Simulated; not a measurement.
# From contact to tunnelling in a linear Pd-S chain, part 2 of 4

Wanted: the passage from contact to tunnelling in a linear Pd-S chain.

DFT PBE, plane waves, PAW; relaxation of a chain's period (the session's first sound run).

So far. Step 2 (Relaxation of atoms and period): The cell's length comes to 4.289 Å with no moment.

### 3. The perfect wire

This step: DFT PBE, plane waves, PAW; channels and complex bands of a perfect chain.

At the relaxed period the Bloch states of the perfect chain are found at each energy: those that move forward count the open channels, and those that decay describe how a disturbance dies away inside the wire itself. An energy step of 0.035 eV is under the 0.039 eV that the program asks for its thermal average at 300 K.

input.yaml

```yaml
crystal:
  lattice:
    - [7.5, 0.0, 0.0]
    - [0.0, 7.5, 0.0]
    - [0.0, 0.0, 4.2887640166]
  atoms:
    - { symbol: Pd, position: [0.5, 0.5, 0.0] }
    - { symbol: S, position: [0.5, 0.5, 0.5] }
kpoints:
  mp_grid: { grid: [1, 1, 19] }
scf:
  occupations: { method: fermi_dirac, width: 0.05 }
hamiltonian:
  xc: pbe
output:
  transmission:
    e_range: [-2, 2]
    de: 0.035
    kmesh: [1, 1]
    reduced_basis: true
    leads: [[0, 0]]
```

On the command line:

```
dft run input.yaml --threads 4 --pin off --max-ram 8192MiB --backend cpu --events-out ev --progress --plain --runs-dir out
```

Numbers of over 12 decimals in the logs are rounded to 6 here.

The log of the run:

```text
[...]
Crystal: 2 atoms, lattice volume = 241.243 Å³
Basis set: ecut = 420 eV, 4679 PW (Γ)
Bands: 16, of which v1, the nominal top of the filled ones, is band 12 counted from 1 (11 counted from 0)
Symmetry: 16 space group operations
[...]
k-points: 10 of 19
[...]
SCF iter   1: F=—  HF=-7873.514155 eV  |F-HF|=—  |Δ(HF+E_count)|=         —  Δρ=4.19e-3  dr2=3.28e-2  ethr=1.77e-3  ⟨swp⟩=5.7  Hψ=927  notcnv=0
[...]
SCF iter   7: F=-7873.518903 eV  HF=-7873.518903 eV  |F-HF|=4.01e-8  |Δ(HF+E_count)|=   1.29e-7  Δρ=4.01e-6  dr2=6.21e-8  ethr=4.17e-10  ⟨swp⟩=5.3  Hψ=523  notcnv=0
SCF 1 converged in 7 iterations: F = -7873.518903 eV  dr2 = 6.21e-8
[...]
transmission: 6 of 36 steps passed
transmission: 12 of 36 steps passed
[...]
transmission: 36 of 36 steps passed
SCF converged after 7 iterations
Free energy (F): -7873.518903 eV
[...]
Internal energy: -7873.487214 eV  (E = F + TS)
E sigma→0 (E₀):  -7873.503059 eV
Entropy (-TS):   -0.031689 eV (-15.845 meV/atom)
Fermi energy:    -3.553709 eV
[...]
--- Band table (eV; the first three rows and the last of 10) ---
  k-point 0: bands = [... 8 lower, -5.2399, -5.1840, -5.1840, -4.8017, -4.7992, 0.1960, 2.4603, 3.1216]
  k-point 1: bands = [... 8 lower, -5.0330, -5.0330, -4.9081, -4.8008, -4.7983, 0.2950, 2.5032, 3.1419]
  k-point 2: bands = [... 8 lower, -4.7981, -4.7957, -4.7202, -4.7202, -4.5291, 0.5700, 2.6398, 3.1331]
  k-point 9: bands = [... 8 lower, -4.7676, -4.7660, -3.5853, -2.4661, -2.4661, 1.9581, 1.9581, 2.9032]
--- Transmission ---
  basis      : 497 plane waves across, 6 finite elements along
  points     : 1, standing for a mesh of 1 x 1
  filling    : by the input's occupations and mesh, since the crystals that have channels conduct as metals do. If one of these is a semiconductor, that mesh has misplaced its level
  energies   : 115 from -2.000000 to 1.990000 eV about the Fermi level, 0.035000 eV apart; the leads are filled to 0.000000 eV, and channels, transmission and decay are at -0.005000 eV
  crystal 0  : Pd1S1, at the sites [0, 0], period 4.2888 Å: whole cells are its period
    offset         : up to 0.0000 Å between an atom of the period and one for which it stands
    filled         : 15.2 meV over the level at which it is neutral
    channels       : 2.000000e0 a spin
    conductance    : 3.0946e14 S/m² at 300 K; may be off by some 0.0 % by where its bands' edges are placed, 5.5 % from the distance to neutral
```

Wall time 7.1 s (4 threads of Intel Xeon Platinum 8488C (Sapphire Rapids), shared host); peak memory 0.55 GiB; 25 s of CPU time.

In the SCF lines HF is the Harris–Foulkes energy and dr2 the Hartree energy of the density residual, in eV; the loop may stop once dr2 is under the threshold and the program's other checks hold. Hψ counts applications of the Hamiltonian.

This step gave:

```yaml
energy_at_zero_smearing: -7873.5031 eV
channels_at_the_energy_nearest_the_fermi_level_one_spin: 2
conductance_of_the_lead_as_this_run_defines_it: 2.247 G₀
band_gap: 0 eV
```

Open channels of the lead, one spin against energy, zero at the Fermi level:

| energy (eV) | open channels of the lead, one spin |
| --- | --- |
| -2.000 | 0 |
| -1.510 | 3 |
| -0.985 | 3 |
| -0.495 | 3 |
| -0.005 | 2 |
| 0.485 | 2 |
| 1.010 | 2 |
| 1.500 | 0 |

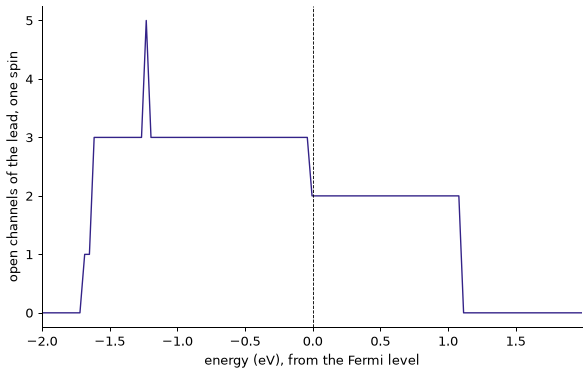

Open channels of the lead, one spin against energy.

The slowest values at each energy, most degenerate partners merged, listed up to 1.5 1/Å. Table of Im kz of the slowest decaying states by energy, zero at the Fermi level:

| energy (eV) | decay 1 (Å⁻¹) | decay 2 (Å⁻¹) | decay 3 (Å⁻¹) | decay 4 (Å⁻¹) |
| --- | --- | --- | --- | --- |
| -2.000 | 0.0219 | 0.0794 | 1.06 | 1.08 |
| -1.510 | 0.824 | 0.833 | 0.978 | 1.46 |
| -0.985 | 0.771 | 0.774 | 0.870 | 1.41 |
| -0.495 | 0.743 | 1.00 | 1.01 | 1.36 |
| -0.005 | 0.106 | 0.587 | 1.10 | 1.10 |
| 0.485 | 0.455 | 0.488 | 1.16 | 1.16 |
| 1.010 | 0.377 | 0.637 | 1.19 | 1.20 |
| 1.500 | 0.167 | 0.332 | 0.707 | 1.13 |

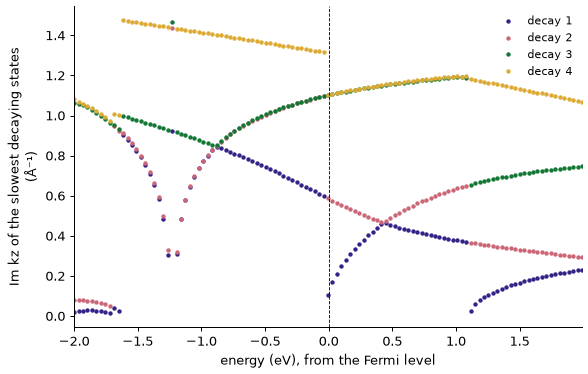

Im kz of the slowest decaying states, plotted against energy.

By hand: the program gives 3.0946 × 10^14 S/m² over the cell's cross-section of 56.25 Å² = 5.625 × 10^-19 m², so one cell conducts 1.741 × 10^-4 S. Divided by G0 = 2e²/h = 7.748 × 10^-5 S this is 2.25 G0, a resistance of 5.74 kΩ.

At the computed energy nearest the Fermi level there are 2 channels a spin, and the thermal average gives 2.25 G₀.

### 4. Transmission between the leads, stretch of the bond -0.2 Å

This step: DFT PBE, plane waves, PAW; transmission of a junction in a chain.

System of this step: linear Pd-S chain. The cell holds 12 atoms: 6 Pd and 6 S. Cell: a = 7.500 Å, b = 7.500 Å, c = 25.533 Å, α = 90.0°, β = 90.0°, γ = 90.0°. Vacuum lies along a and b. The structure's axis is c.

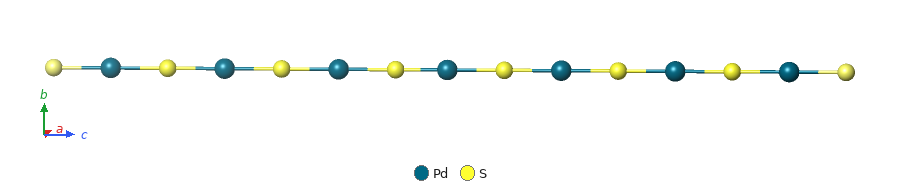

The cell of this step (palladium blue, sulfur yellow). Some periodic images of atoms are drawn too.

The cell is now read as a scatterer between two semi-infinite leads, named by two sites one period apart. The scattering states in its self-consistent potential are matched to the leads' states at each energy. One point across is taken, as for a wire in vacuum.

input.yaml

```yaml
crystal:
  lattice:
    - [7.5, 0.0, 0.0]
    - [0.0, 7.5, 0.0]
    - [0.0, 0.0, 25.5325840998]
  atoms:
    - { symbol: Pd, position: [0.5, 0.5, 0.0] }
    - { symbol: S, position: [0.5, 0.5, 0.083986094] }
    - { symbol: Pd, position: [0.5, 0.5, 0.167972188] }
    - { symbol: S, position: [0.5, 0.5, 0.251958282] }
    - { symbol: Pd, position: [0.5, 0.5, 0.335944376] }
    - { symbol: S, position: [0.5, 0.5, 0.41993047] }
    - { symbol: Pd, position: [0.5, 0.5, 0.496083436] }
    - { symbol: S, position: [0.5, 0.5, 0.58006953] }
    - { symbol: Pd, position: [0.5, 0.5, 0.664055624] }
    - { symbol: S, position: [0.5, 0.5, 0.748041718] }
    - { symbol: Pd, position: [0.5, 0.5, 0.832027812] }
    - { symbol: S, position: [0.5, 0.5, 0.916013906] }
kpoints:
  mp_grid: { grid: [1, 1, 5] }
scf:
  occupations: { method: fermi_dirac, width: 0.05 }
hamiltonian:
  xc: pbe
output:
  transmission:
    e_range: [-2, 2]
    de: 0.035
    kmesh: [1, 1]
    reduced_basis: true
    leads: [[10, 0]]
  dos: { projected: true, e_range: [-4, 3] }
  write_potential: true
  write_density: true
  volumetric_format: npy
```

The log of the run:

```text
[...]
Crystal: 12 atoms, lattice volume = 1436.208 Å³
Basis set: ecut = 420 eV, 28061 PW (Γ)
Bands: 87, of which v1, the nominal top of the filled ones, is band 72 counted from 1 (71 counted from 0)
Symmetry: 8 space group operations
[...]
k-points: 3 of 5 (time reversal used)
[...]
SCF iter   1: F=—  HF=-47240.742881 eV  |F-HF|=—  |Δ(HF+E_count)|=         —  Δρ=5.14e-3  dr2=1.43e0  ethr=1.77e-3  ⟨swp⟩=15.3  Hψ=1373  notcnv=0  defer=2
[...]
SCF iter  11: F=-47240.728366 eV  HF=-47240.728366 eV  |F-HF|=4.64e-8  |Δ(HF+E_count)|=   2.91e-9  Δρ=1.27e-6  dr2=4.58e-8  ethr=6.94e-11  ⟨swp⟩=43.0  Hψ=928  notcnv=0
SCF 1 converged in 11 iterations: F = -47240.728366 eV  dr2 = 4.58e-8
[...]
transmission: 33 of 198 steps passed
transmission: 66 of 198 steps passed
[...]
transmission: 198 of 198 steps passed
WARN: The output density's exchange-correlation potential varies sharply where the density is thin. Do not read a vacuum level from v_tot or v_xc, or from such a field of the output density. On a cell that repeats whose density bears no net charge and no dipole along the vacuum's axis use v_es (v_loc + v_h of the components); under efield.dipole_correction with no amplitude use v_es + v_field, which holds any externa [...]
SCF converged after 11 iterations
Free energy (F): -47240.728366 eV
[...]
Internal energy: -47240.569281 eV  (E = F + TS)
E sigma→0 (E₀):  -47240.648824 eV
Entropy (-TS):   -0.159084 eV (-13.257 meV/atom)
Fermi energy:    -3.523916 eV
[...]
--- Band table (eV) ---
  k-point 0: bands = [... 68 lower, -4.1203, -3.7132, -3.6721, -3.5619, -3.0819, -3.0819, -3.0061, -3.0061, ... 11 higher]
  k-point 1: bands = [... 68 lower, -4.0314, -3.7541, -3.6422, -3.5667, -3.2800, -3.2800, -2.8295, -2.8295, ... 11 higher]
  k-point 2: bands = [... 68 lower, -3.7814, -3.7814, -3.6093, -3.5805, -3.5225, -3.5225, -2.6575, -2.6575, ... 11 higher]
--- Transmission ---
  basis      : 497 plane waves across, 33 finite elements along
  points     : 1, standing for a mesh of 1 x 1
[...]
crystal 0  : S1Pd1, at the sites [10, 0], period 4.2888 Å, over 25.73 Å; its Hamiltonian steps by up to 23.1 meV
[...]
filled         : 16.1 meV over the level at which it is neutral
    channels       : 2.000000e0 a spin
[...]
junction   : crystal 0 to crystal 0, 1.77 to 23.01 Å
    transmission   : 1.958427e0 a spin
    error estimate : 1.071635e-4 a spin from the reduction of the transverse basis, at the most 2.769387e-3 at -1.265000 eV
    conductance    : 2.9187e14 S/m² at 300 K (2.9257e14 on every other energy)
    error estimate : 0.2 % from the energy spacing and 0.0 % from band edges of the leads and from resonances (wavevectors taken as independent; lower de), 0.0 % from the reduction of the transverse basis, 12.1 % from the steps of its leads' Hamiltonians or their offsets (lay more layers), 4.5 % from the distance to neutral
    resistance     : 1.9614e-4 Ω µm² beyond half of each lead's own
```

Wall time 34 s (4 threads); peak memory 2 GiB; 2.1 min of CPU time.

This step gave:

```yaml
energy_at_zero_smearing: -47240.6488 eV
transmission_at_the_energy_nearest_the_fermi_level_one_spin: 1.958
step_of_the_lead_s_hamiltonian: 23.1 meV
conductance_of_the_lead_as_this_run_defines_it: 2.248 G₀
conductance_of_the_junction: 2.119 G₀
```

Transmission, one spin against energy, zero at the Fermi level:

| energy (eV) | transmission, one spin |
| --- | --- |
| -2.000 | 0 |
| -1.790 | 0 |
| -1.615 | 2.33 |
| -1.405 | 2.72 |
| -1.195 | 2.73 |
| -0.985 | 2.71 |
| -0.810 | 2.69 |
| -0.600 | 2.66 |
| -0.390 | 2.63 |
| -0.215 | 2.69 |
| -0.075 | 2.85 |
| -0.005 | 1.96 |
| 0.205 | 1.95 |
| 0.415 | 1.92 |
| 0.590 | 1.88 |
| 0.800 | 1.80 |
| 1.010 | 1.53 |
| 1.185 | 0 |
| 1.395 | 0 |
| 1.605 | 0 |
| 1.815 | 0 |

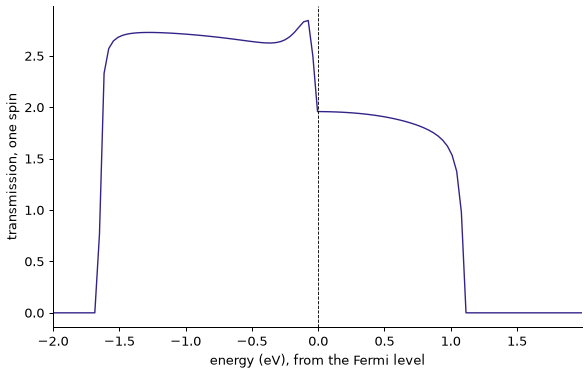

Transmission, one spin, plotted against energy.

Open channels of the lead, one spin against energy, zero at the Fermi level:

| energy (eV) | open channels of the lead, one spin |
| --- | --- |
| -2.000 | 0 |
| -1.510 | 3 |
| -0.985 | 3 |
| -0.495 | 3 |
| -0.005 | 2 |
| 0.485 | 2 |
| 1.010 | 2 |
| 1.500 | 0 |

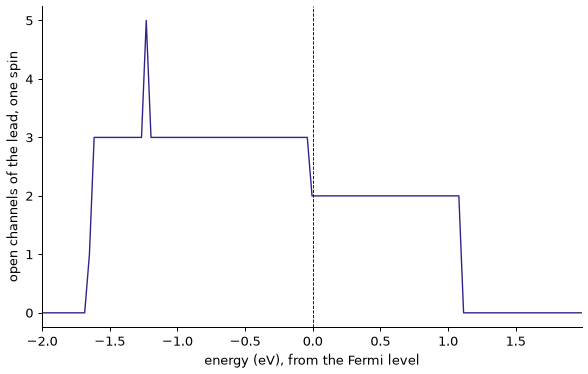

Open channels of the lead, one spin against energy.

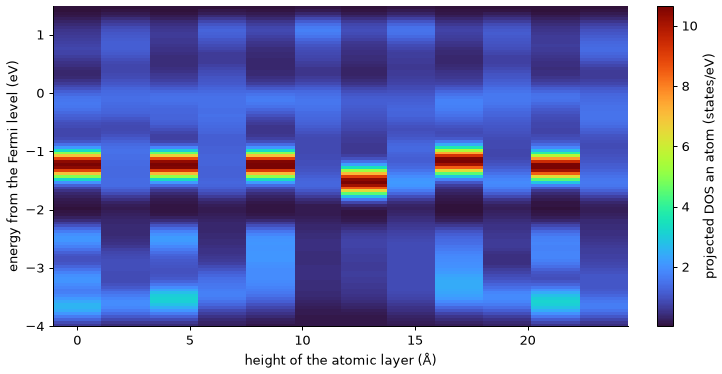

Projected DOS an atom over height of the atomic layer and energy from the Fermi level. Layers: Pd S Pd S Pd S Pd S Pd S Pd S (hydrogen named only where alone); broadened by a Gaussian of 0.15 eV, since few k-points sample the long cell.

By hand: the program gives 2.9187 × 10^14 S/m² over the cell's cross-section of 56.25 Å² = 5.625 × 10^-19 m², so one cell conducts 1.642 × 10^-4 S. Divided by G0 = 2e²/h = 7.748 × 10^-5 S this is 2.12 G0, a resistance of 6.09 kΩ.

The conductance is 2.12 G₀, with 2 channels a spin open in the lead. The lead alone conducts 2.25 G₀, not 2, since a band edge lies within the thermal window. The lead's Hamiltonian steps by 23.1 meV, which the program lets pass, though it counts in the error estimate. The largest term of the program's error estimate is 12 %.

### 5. The open system, stretch of the bond 0.3 Å

The bond is now opened by 0.3 Å, the other bonds kept.

The cell differs from the one that the last finished run ended in (c 25.533 → 26.033 Å).

input.yaml, the sections that differ from step 4:

```yaml
crystal:
  lattice:
    - [7.5, 0.0, 0.0]
    - [0.0, 7.5, 0.0]
    - [0.0, 0.0, 26.0325840998]
  atoms:
    - { symbol: Pd, position: [0.5, 0.5, 0.0] }
    - { symbol: S, position: [0.5, 0.5, 0.082372998] }
    - { symbol: Pd, position: [0.5, 0.5, 0.164745997] }
    - { symbol: S, position: [0.5, 0.5, 0.247118995] }
    - { symbol: Pd, position: [0.5, 0.5, 0.329491994] }
    - { symbol: S, position: [0.5, 0.5, 0.411864992] }
    - { symbol: Pd, position: [0.5, 0.5, 0.50576201] }
    - { symbol: S, position: [0.5, 0.5, 0.588135008] }
    - { symbol: Pd, position: [0.5, 0.5, 0.670508006] }
    - { symbol: S, position: [0.5, 0.5, 0.752881005] }
    - { symbol: Pd, position: [0.5, 0.5, 0.835254003] }
    - { symbol: S, position: [0.5, 0.5, 0.917627002] }
# kpoints, scf, hamiltonian, output: as in step 4
```

The log of the run:

```text
[...]
Crystal: 12 atoms, lattice volume = 1464.333 Å³
Basis set: ecut = 420 eV, 28663 PW (Γ)
Bands: 87, of which v1, the nominal top of the filled ones, is band 72 counted from 1 (71 counted from 0)
Symmetry: 8 space group operations
[...]
k-points: 3 of 5 (time reversal used)
[...]
SCF iter   1: F=—  HF=-47240.789247 eV  |F-HF|=—  |Δ(HF+E_count)|=         —  Δρ=5.55e-3  dr2=2.06e0  ethr=1.77e-3  ⟨swp⟩=15.3  Hψ=1292  notcnv=0
[...]
SCF iter  11: F=-47240.755417 eV  HF=-47240.755417 eV  |F-HF|=9.76e-8  |Δ(HF+E_count)|=   1.80e-8  Δρ=1.63e-6  dr2=8.89e-8  ethr=6.94e-11  ⟨swp⟩=34.0  Hψ=898  notcnv=0
SCF 1 converged in 11 iterations: F = -47240.755417 eV  dr2 = 8.89e-8
[...]
transmission: 33 of 198 steps passed
transmission: 66 of 198 steps passed
[...]
transmission: 198 of 198 steps passed
[...]
SCF converged after 11 iterations
Free energy (F): -47240.755417 eV
[...]
Internal energy: -47240.589441 eV  (E = F + TS)
E sigma→0 (E₀):  -47240.672429 eV
Entropy (-TS):   -0.165977 eV (-13.831 meV/atom)
Fermi energy:    -3.571759 eV
[...]
--- Band table (eV) ---
  k-point 0: bands = [... 68 lower, -4.1469, -3.7474, -3.7165, -3.6079, -3.2035, -3.2035, -3.0841, -3.0841, ... 11 higher]
  k-point 1: bands = [... 68 lower, -4.0443, -3.7902, -3.6846, -3.6126, -3.3618, -3.3618, -2.9465, -2.9465, ... 11 higher]
  k-point 2: bands = [... 68 lower, -3.8249, -3.8249, -3.6516, -3.6266, -3.5741, -3.5741, -2.8010, -2.8010, ... 11 higher]
--- Transmission ---
  basis      : 497 plane waves across, 33 finite elements along
  points     : 1, standing for a mesh of 1 x 1
[...]
filled         : 34.7 meV over the level at which it is neutral
    channels       : 2.000000e0 a spin
[...]
junction   : crystal 0 to crystal 0, 1.77 to 23.51 Å
    transmission   : 1.852030e0 a spin
[...]
conductance    : 2.7236e14 S/m² at 300 K (2.7372e14 on every other energy)
[...]
resistance     : 2.8632e-4 Ω µm² beyond half of each lead's own
```

Wall time 28 s (4 threads); peak memory 2 GiB; 1.7 min of CPU time.

This step gave:

| Item | Value |
| --- | --- |
| energy at zero smearing | -47240.6724 eV |
| transmission at the energy nearest the Fermi level, one spin | 1.852 |
| step of the lead's Hamiltonian | 28.9 meV |
| conductance of the lead as this run defines it | 2.144 G₀ |
| conductance of the junction | 1.977 G₀ |

Transmission, one spin against energy, zero at the Fermi level:

| energy (eV) | transmission, one spin |
| --- | --- |
| -2.0000 | 0 |
| -1.7550 | 0 |
| -1.5100 | 2.10 |
| -1.2650 | 2.35 |
| -0.9850 | 2.41 |
| -0.7400 | 2.44 |
| -0.4950 | 2.50 |
| -0.2500 | 2.58 |
| -0.0750 | 2.80 |
| -0.0050 | 1.85 |
| 0.2400 | 1.82 |
| 0.4850 | 1.71 |
| 0.7650 | 1.52 |
| 1.0100 | 1.13 |
| 1.2550 | 0 |
| 1.5000 | 0 |
| 1.7450 | 0 |

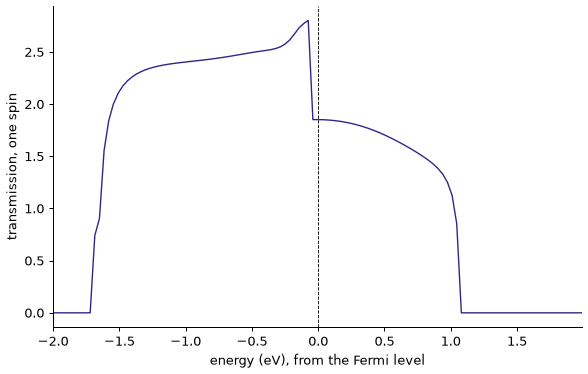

Transmission, one spin against energy.

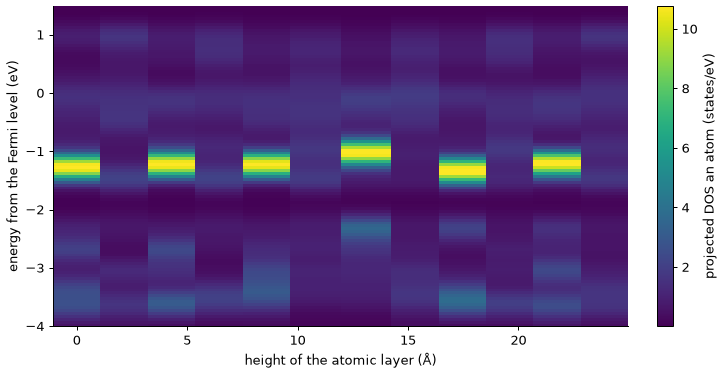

Projected DOS an atom over height of the atomic layer and energy from the Fermi level. Layers: Pd S Pd S Pd S Pd S Pd S Pd S (hydrogen named only where alone); broadened by a Gaussian of 0.15 eV, since few k-points sample the long cell.

The conductance is 1.98 G₀, with 2 channels a spin open in the lead. The conductance is 0.93 times that of the last run that gave one. The lead's Hamiltonian steps by 28.9 meV, which the program calls too much for a lead. The largest term of the program's error estimate is 11 %.

[end of part 2 of 4]

[Logs are printed without paths, hosts, clocks, repeated set-up lines and the standing remarks that a program may print on its own settings, such as how far it seeks lower states.]

[Hosts, paths, dates, database ids (printed as entryN), source tags and the programs' standing remarks are cut or masked in the printed files.]
